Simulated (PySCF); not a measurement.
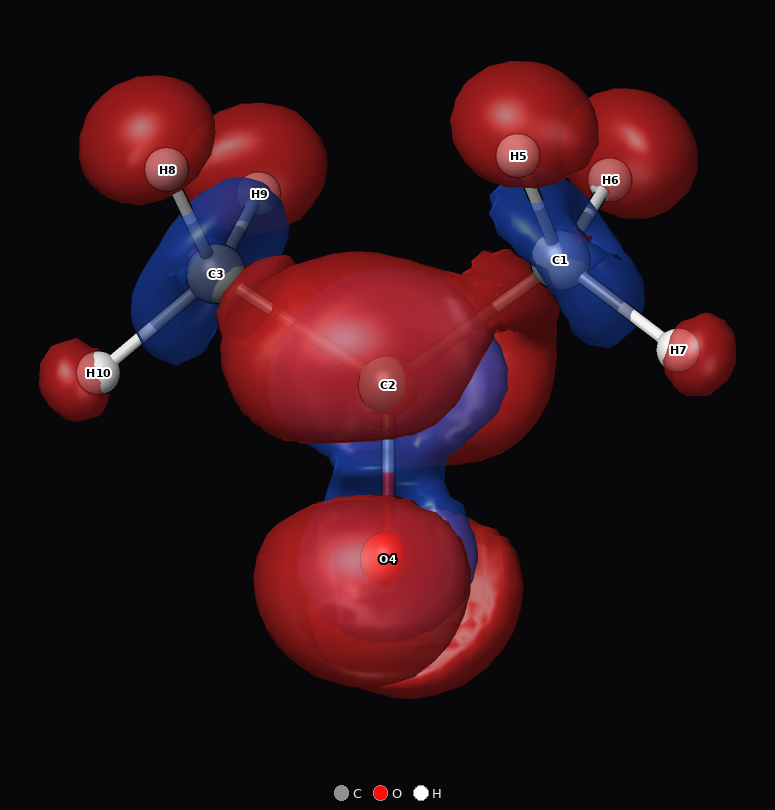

*C3H6O, SMILES `CC(C)=O`. Fukui function f⁺ = ρ(N+1) − ρ(N) at fixed geometry, surfaces at ±0.03 e/Å³ (red positive, blue negative).*

Computed with PySCF, B3LYP/6-31G*, geometry: GFN2-xTB. No frequency check shows the geometry to be a minimum.

The calculation's input:

```python
import numpy as np
from pyscf import gto, scf, dft
from pyscf.scf import atom_ks, atom_hf
from scipy.linalg import block_diag

def solve(mol, dm0=None, hcore=None):
    mf = (dft.UKS if mol.spin else dft.RKS)(mol, xc='b3lyp')
    mf.grids.level = 3
    mf = mf.density_fit(auxbasis='def2-universal-jkfit')
    mf.conv_tol, mf.max_cycle = 1e-8, 80
    if hcore is not None:
        mf.get_hcore = lambda *args: hcore
    mf.kernel(dm0)
    if not mf.converged:
        mf = mf.newton().run(mf.mo_coeff, mf.mo_occ, max_cycle=30)
    assert mf.converged, 'SCF not converged'
    return mf

mol = gto.M(atom='''
C      1.26783     0.62036    -0.00011
C      0.00005    -0.19819     0.00001
C     -1.26862     0.61897     0.00017
O      0.00111    -1.40165    -0.00007
H      1.29411     1.25897     0.88002
H      1.29323     1.25970    -0.88020
H      2.13658    -0.03224     0.00059
H     -1.29608     1.25690     0.88031
H     -1.29560     1.25763    -0.87991
H     -2.13666    -0.03457    -0.00060
''', basis='6-31g*', charge=0, spin=0, verbose=4)
mf = solve(mol)
out = dict(e0=mf.e_tot, dm0=mf.make_rdm1(), c=mf.mo_coeff, occ=mf.mo_occ, eps=mf.mo_energy)
for name, dq, spin in [('cation', 1, 1), ('anion', -1, 1)]:
    ion = mol.copy().set(charge=mol.charge + dq, spin=spin).build()
    mi = solve(ion)
    if spin and dq > 0 and mol.nao < 130:
        c, _, stable, _ = mi.stability(return_status=True)
        if not stable:
            mi = solve(ion, mi.make_rdm1(c, mi.mo_occ))
    print(name, 'vertical energy change / eV', (mi.e_tot - mf.e_tot) * 27.211386)
    out.update({'e_' + name: mi.e_tot, 'dm_' + name: mi.make_rdm1(), 's2_' + name: mi.spin_square()[0], 'eps_' + name: mi.mo_energy, 'occ_' + name: mi.mo_occ})
# spherically averaged free atoms, for the promolecule
atm = atom_ks.get_atm_nrks(mol, xc='b3lyp')
pro = block_diag(*[(atm[a[0]][2] * atm[a[0]][3]) @ atm[a[0]][2].T for a in mol._atom])
np.savez('result.npz', pro=pro, **out)
```

Run with:

```sh
OMP_NUM_THREADS=1 python input.py
```

The run took 71 s on 1 thread of Intel(R) Xeon(R) Platinum 8259CL CPU @ 2.50GHz (Skylake/Cascade Lake), on a shared host, peak memory 0.45 GiB.

Partitions, critical points and surface values were worked out afterwards from this run's density.

Q: Which atoms respond most to the addition of an electron?

A: f⁺ (Hirshfeld-condensed) is largest on O4 (0.25) and C2 (0.23); the vertical electron affinity is −2.49 eV (the stability of the anion's solution wasn't checked; negative, but this basis has no diffuse functions, so it doesn't show that the anion is unbound). Condensed values hint at sites of nucleophilic attack but needn't mark the atom that reacts. Shares this close don't rank the sites. Orbital relaxation makes it negative in places (0.22 e in all).

| atom | f⁺ | charge |
| --- | --- | --- |
| C1 | +0.06 | −0.10 |
| C2 | +0.23 | +0.18 |
| C3 | +0.06 | −0.10 |
| O4 | +0.25 | −0.25 |
| H5 | +0.08 | +0.04 |
| H6 | +0.08 | +0.04 |
| H7 | +0.05 | +0.04 |
| H8 | +0.08 | +0.04 |
| H9 | +0.08 | +0.04 |
| H10 | +0.05 | +0.04 |
